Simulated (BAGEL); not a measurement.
# CH3BF2O (SMILES OCB(F)F) at 4 levels

We compute a comparison of 4 runs (HF/6-31G*, B3LYP/6-31G*, PBE0/6-31G*, RI-MP2/6-31G*) of CH3BF2O. 

The results are computed with BAGEL 1.2.2.

31 further runs of the same task are left out: 31 set aside as unsound or not needed.

## Step 1: The molecule

The species is CH3BF2O (8 atoms), meant as a singlet with charge 0. SMILES: `OCB(F)F`. The C2–H8 distance was set to 1.432 Å, away from the relaxed value.

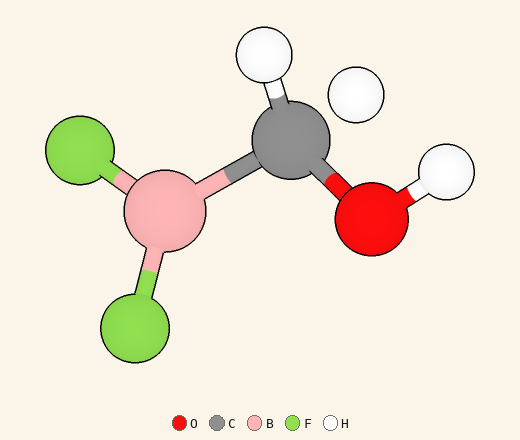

Viewed from a chosen angle; oxygen red, carbon grey, boron pink, fluorine green, hydrogen white.

## Step 2: A single-point energy at HF/6-31G(d) (density fitting with qzvpp-jkfit, spherical functions) (run 1)

File input.json:

```json
{ "bagel" : [

{
  "title" : "molecule",
  "basis" : "6-31gs.json",
  "df_basis" : "qzvpp-jkfit",
  "angstrom" : true,
  "geometry" : [
    { "atom" : "O", "xyz" : [      -1.305485,      -0.907129,       0.062661 ] },
    { "atom" : "C", "xyz" : [      -0.383715,       0.163991,      -0.018709 ] },
    { "atom" : "B", "xyz" : [       0.863185,      -0.173299,      -0.946899 ] },
    { "atom" : "F", "xyz" : [       1.815115,       0.722391,      -1.123439 ] },
    { "atom" : "F", "xyz" : [       1.048145,      -1.295779,      -1.590519 ] },
    { "atom" : "H", "xyz" : [      -2.036895,      -0.652149,       0.636211 ] },
    { "atom" : "H", "xyz" : [      -0.876985,       1.068811,      -0.408109 ] },
    { "atom" : "H", "xyz" : [       0.098190,       0.511620,       1.284190 ] }
  ]
},

{ "title" : "hf" },

{ "title" : "print", "file" : "orbitals.molden", "orbitals" : true }

]}
```

The basis set 6-31G* is read from a file made from the Basis Set Exchange's data (not shown).

The run is started by

```bash
$ BAGEL_NUM_THREADS=1 BAGEL input.json > input.out
```

The log of the run:

```text
* using 1 threads per process

  ===============================================================
  ===============================================================

  *** Geometry ***

  { "atom" : "O", "xyz" : [     -2.467009,     -1.714225,      0.118412 ] },
  { "atom" : "C", "xyz" : [     -0.725116,      0.309898,     -0.035355 ] },
  { "atom" : "B", "xyz" : [      1.631183,     -0.327488,     -1.789380 ] },
  { "atom" : "F", "xyz" : [      3.430070,      1.365121,     -2.122992 ] },
  { "atom" : "F", "xyz" : [      1.980707,     -2.448667,     -3.005645 ] },
  { "atom" : "H", "xyz" : [     -3.849174,     -1.232383,      1.202265 ] },
  { "atom" : "H", "xyz" : [     -1.657261,      2.019760,     -0.771214 ] },
  { "atom" : "H", "xyz" : [      0.185552,      0.966822,      2.426767 ] },

  Number of auxiliary basis functions:      435

  Since a DF basis is specified, we compute 2- and 3-index integrals:
    o Being stored without compression. Storage requirement is 0.020 GB

  Number of basis functions:       76
  Number of electrons      :       40

    * METHOD: MOLECULE                             0.27

  *** RHF ***

  === Nuclear Repulsion ===
   164.9963165537

      * DIIS with orbital gradients will be used.

  === RHF iteration (6-31gs.json) ===
      0       -337.83620740          0.02538860           0.09
      1       -338.01804092          0.01553254           0.05
      2       -338.10509331          0.00165098           0.05
      3       -338.10661000          0.00039314           0.05
      4       -338.10668759          0.00010717           0.05
      5       -338.10669523          0.00003061           0.05
      6       -338.10669586          0.00001239           0.05
      7       -338.10669596          0.00000289           0.05
      8       -338.10669597          0.00000098           0.05
      9       -338.10669597          0.00000037           0.05
     10       -338.10669597          0.00000014           0.06
     11       -338.10669597          0.00000005           0.06
     12       -338.10669597          0.00000002           0.05
     13       -338.10669597          0.00000001           0.05
    * SCF iteration converged.

    * Permanent dipole moment:
           (    0.673132,    -0.659985,    -0.546008) a.u.

    * METHOD: HF                                   1.03

    * METHOD: PRINT                                0.01

  ===============================================================
```

It took 1.6 s on 1 thread of Intel Xeon Platinum 8259CL at 2.50GHz (Skylake/Cascade Lake), shared host; peak memory 0.097 GiB.

## Step 3: A single-point energy at B3LYP/6-31G(d) (density fitting with qzvpp-jkfit, spherical functions) (run 2)

File calc.json:

```json
{ "bagel" : [

{
  "title" : "molecule",
  "basis" : "6-31gs.json",
  "df_basis" : "qzvpp-jkfit",
  "angstrom" : true,
  "geometry" : [
    { "atom" : "O", "xyz" : [   -1.305485,   -0.907129,    0.062661 ] },
    { "atom" : "C", "xyz" : [   -0.383715,    0.163991,   -0.018709 ] },
    { "atom" : "B", "xyz" : [    0.863185,   -0.173299,   -0.946899 ] },
    { "atom" : "F", "xyz" : [    1.815115,    0.722391,   -1.123439 ] },
    { "atom" : "F", "xyz" : [    1.048145,   -1.295779,   -1.590519 ] },
    { "atom" : "H", "xyz" : [   -2.036895,   -0.652149,    0.636211 ] },
    { "atom" : "H", "xyz" : [   -0.876985,    1.068811,   -0.408109 ] },
    { "atom" : "H", "xyz" : [    0.098190,    0.511620,    1.284190 ] }
  ]
},
{
  "title" : "ks",
  "xc_func" : "b3lyp"
},
{
  "title" : "print",
  "file" : "orbitals.molden",
  "orbitals" : true
}

]}
```

The basis set 6-31G* is read from a file made from the Basis Set Exchange's data (not shown).

The run is started by

```bash
$ BAGEL_NUM_THREADS=1 BAGEL calc.json > calc.out
```

The log of the run:

```text
* using 1 threads per process

  ===============================================================
  ===============================================================

  *** Geometry ***

  { "atom" : "O", "xyz" : [     -2.467009,     -1.714225,      0.118412 ] },
  { "atom" : "C", "xyz" : [     -0.725116,      0.309898,     -0.035355 ] },
  { "atom" : "B", "xyz" : [      1.631183,     -0.327488,     -1.789380 ] },
  { "atom" : "F", "xyz" : [      3.430070,      1.365121,     -2.122992 ] },
  { "atom" : "F", "xyz" : [      1.980707,     -2.448667,     -3.005645 ] },
  { "atom" : "H", "xyz" : [     -3.849174,     -1.232383,      1.202265 ] },
  { "atom" : "H", "xyz" : [     -1.657261,      2.019760,     -0.771214 ] },
  { "atom" : "H", "xyz" : [      0.185552,      0.966822,      2.426767 ] },

  Number of auxiliary basis functions:      435

  Since a DF basis is specified, we compute 2- and 3-index integrals:
    o Being stored without compression. Storage requirement is 0.020 GB

  Number of basis functions:       76
  Number of electrons      :       40

    * METHOD: MOLECULE                             0.39

  *** Kohn-Sham DFT ***

    * Removing 14519 points whose weight is below 1.00e-10
    * Grid points: 104729

  === Nuclear Repulsion ===
   164.9963165537

       - DIIS with orbital gradients will be used.

  === KS iteration (b3lyp / 6-31gs.json) ===
      0       -310.96049424          0.13614720           0.56
      1       -254.12925339          0.21274037           0.43
      2       -253.54403457          0.19351537           0.39
      3       -289.99078828          0.26756722           0.39
      4       -335.44262902          0.09217791           0.39
      5       -339.26813842          0.03160088           0.39
      6       -339.59428182          0.01943713           0.46
      7       -339.70554585          0.00883928           0.39
      8       -339.73316847          0.00142936           0.40
      9       -339.73382844          0.00049400           0.42
     10       -339.73388490          0.00031961           0.40
     11       -339.73392110          0.00004675           0.46
     12       -339.73392185          0.00001338           0.55
     13       -339.73392191          0.00000428           0.60
     14       -339.73392191          0.00000194           0.61
     15       -339.73392191          0.00000018           0.57
     16       -339.73392191          0.00000006           0.44
     17       -339.73392191          0.00000004           0.39
     18       -339.73392191          0.00000002           0.39
     19       -339.73392191          0.00000000           0.39
    * SCF iteration converged.

    * Permanent dipole moment:
           (    0.625276,    -0.547547,    -0.471254) a.u.

    * METHOD: KS                                   9.89

    * METHOD: PRINT                                0.01

  ===============================================================
```

It took 11 s on 1 thread of Intel Xeon Platinum 8259CL at 2.50GHz (Skylake/Cascade Lake), shared host; peak memory 0.38 GiB.

Run 3 isn't shown in full; the table further down has it.

## Step 4: A single-point energy at RI-MP2/6-31G(d) (density fitting with qzvpp-jkfit, spherical functions) (run 4)

File input.json:

```json
{ "bagel" : [

{
  "title" : "molecule",
  "basis" : "6-31gs.json",
  "df_basis" : "qzvpp-jkfit",
  "angstrom" : "true",
  "geometry" : [
    { "atom" : "O", "xyz" : [   -1.305485,   -0.907129,    0.062661 ] },
    { "atom" : "C", "xyz" : [   -0.383715,    0.163991,   -0.018709 ] },
    { "atom" : "B", "xyz" : [    0.863185,   -0.173299,   -0.946899 ] },
    { "atom" : "F", "xyz" : [    1.815115,    0.722391,   -1.123439 ] },
    { "atom" : "F", "xyz" : [    1.048145,   -1.295779,   -1.590519 ] },
    { "atom" : "H", "xyz" : [   -2.036895,   -0.652149,    0.636211 ] },
    { "atom" : "H", "xyz" : [   -0.876985,    1.068811,   -0.408109 ] },
    { "atom" : "H", "xyz" : [    0.098190,    0.511620,    1.284190 ] }
  ]
},
{
  "title" : "hf"
},
{
  "title" : "mp2",
  "ncore" : 5
}

]}
```

The basis set 6-31G* is read from a file made from the Basis Set Exchange's data (not shown).

The run is started by

```bash
$ BAGEL_NUM_THREADS=1 BAGEL input.json > input.out
```

The log of the run:

```text
* using 1 threads per process

  ===============================================================
  ===============================================================

  *** Geometry ***

  { "atom" : "O", "xyz" : [     -2.467009,     -1.714225,      0.118412 ] },
  { "atom" : "C", "xyz" : [     -0.725116,      0.309898,     -0.035355 ] },
  { "atom" : "B", "xyz" : [      1.631183,     -0.327488,     -1.789380 ] },
  { "atom" : "F", "xyz" : [      3.430070,      1.365121,     -2.122992 ] },
  { "atom" : "F", "xyz" : [      1.980707,     -2.448667,     -3.005645 ] },
  { "atom" : "H", "xyz" : [     -3.849174,     -1.232383,      1.202265 ] },
  { "atom" : "H", "xyz" : [     -1.657261,      2.019760,     -0.771214 ] },
  { "atom" : "H", "xyz" : [      0.185552,      0.966822,      2.426767 ] },

  Number of auxiliary basis functions:      435

  Since a DF basis is specified, we compute 2- and 3-index integrals:
    o Being stored without compression. Storage requirement is 0.020 GB

  Number of basis functions:       76
  Number of electrons      :       40

    * METHOD: MOLECULE                             0.39

  *** RHF ***

  === Nuclear Repulsion ===
   164.9963165537

      * DIIS with orbital gradients will be used.

  === RHF iteration (6-31gs.json) ===
      0       -337.83620740          0.02538860           0.06
      1       -338.01804092          0.01553254           0.05
      2       -338.10509331          0.00165098           0.05
      3       -338.10661000          0.00039314           0.05
      4       -338.10668759          0.00010717           0.05
      5       -338.10669523          0.00003061           0.05
      6       -338.10669586          0.00001239           0.07
      7       -338.10669596          0.00000289           0.06
      8       -338.10669597          0.00000098           0.05
      9       -338.10669597          0.00000037           0.06
     10       -338.10669597          0.00000014           0.05
     11       -338.10669597          0.00000005           0.05
     12       -338.10669597          0.00000002           0.05
     13       -338.10669597          0.00000001           0.05
    * SCF iteration converged.

    * Permanent dipole moment:
           (    0.673132,    -0.659985,    -0.546008) a.u.

    * METHOD: HF                                   0.98

  *** RHF ***

  === Nuclear Repulsion ===
   164.9963165537

      * DIIS with orbital gradients will be used.

  === RHF iteration (6-31gs.json) ===
      0       -338.10669597          0.00000000           0.05
    * SCF iteration converged.

    * Permanent dipole moment:
           (    0.673131,    -0.659985,    -0.546008) a.u.

  === DF-MP2 calculation ===

    * freezing 5 orbitals
    * 3-index integral transformation done
    * assembly done

      MP2 correlation energy:   -0.7179041992      0.04

      MP2 total energy:       -338.8246001665

    * METHOD: MP2                                  0.17

  ===============================================================
```

Wall time 1.9 s (1 thread of Intel Xeon Platinum 8259CL at 2.50GHz (Skylake/Cascade Lake), shared host); peak memory 0.094 GiB.

## Step 5: All runs side by side

| run | level | frozen core orbitals | energy (Eh) | dipole moment (D) | HOMO energy (eV) | LUMO energy (eV) | wall time |
| --- | --- | --- | --- | --- | --- | --- | --- |
| 1 | HF/6-31G* (density fitting with qzvpp-jkfit, spherical functions) | – | -338.106696 | 2.77 | -11.87 | 4.03 | 1.6 s |
| 2 | B3LYP/6-31G* (density fitting with qzvpp-jkfit, spherical functions) | – | -339.733922 | 2.43 | -7.52 | -0.05 | 11 s |
| 3 | PBE0/6-31G* (density fitting with qzvpp-jkfit, spherical functions) | – | -339.380099 | 2.50 | -7.83 | 0.20 | 9.6 s |
| 4 | RI-MP2/6-31G* (density fitting with qzvpp-jkfit, spherical functions) | 5 | -338.824600 | – | – | – | 1.9 s |

## Step 6: Results

| quantity | value |
| --- | --- |
| run 4: total energy | -338.82460 Eh |
| run 4: correlation energy (5 core orbitals frozen) | -717.9 mEh |

Over runs 1, 2, 3 the dipole moment (its size) runs from 2.43 D (B3LYP/6-31G*) to 2.77 D (HF/6-31G*). Over runs 1, 2, 3 the HOMO–LUMO gap runs from 7.48 eV (B3LYP/6-31G*) to 15.90 eV (HF/6-31G*). Exact exchange widens orbital gaps. Totals of different functionals can't be ranked against each other. All runs together took 24 s, the longest 11 s.
